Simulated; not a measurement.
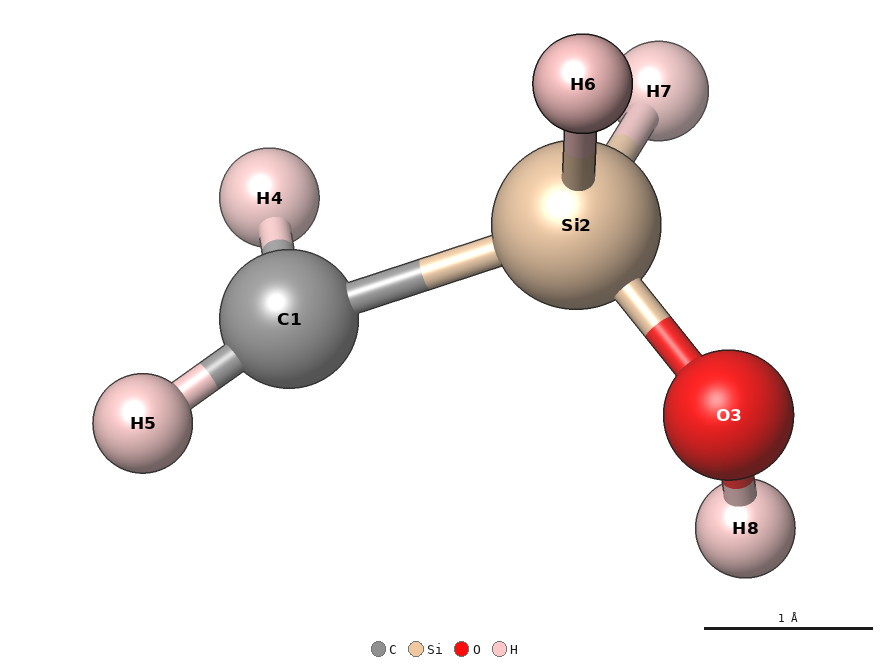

Source: calculation with the program.

Orthographic view. Atoms fade into the background with distance from the viewer. The species is neutral and a spin doublet. Geometry: moved along internal coordinates away from the minimum.

Give the geometry as a Z-matrix, atoms in numerical order, with these reference atoms: 2 to 1; 3 to 2, 1; 4 to 1, 2, 3; 5 to 1, 4, 2; 6 to 2, 3, 1; 7 to 2, 6, 3; 8 to 3, 2, 6.

```
C  
Si   1   1.840
O    2   1.485   1   112.2
H    1   1.086   2    92.9   3  -140.0
H    1   1.087   4   114.6   2   178.9
H    2   1.485   3   104.2   1   120.7
H    2   1.490   6   109.4   3  -119.5
H    3   0.958   2   117.1   6   178.9
```

Run time: the PBE-D4/def2-TZVPP run behind this (8 atoms in its input) took 6 s of wall time on 4 threads (processor not recorded). The program was a development build.
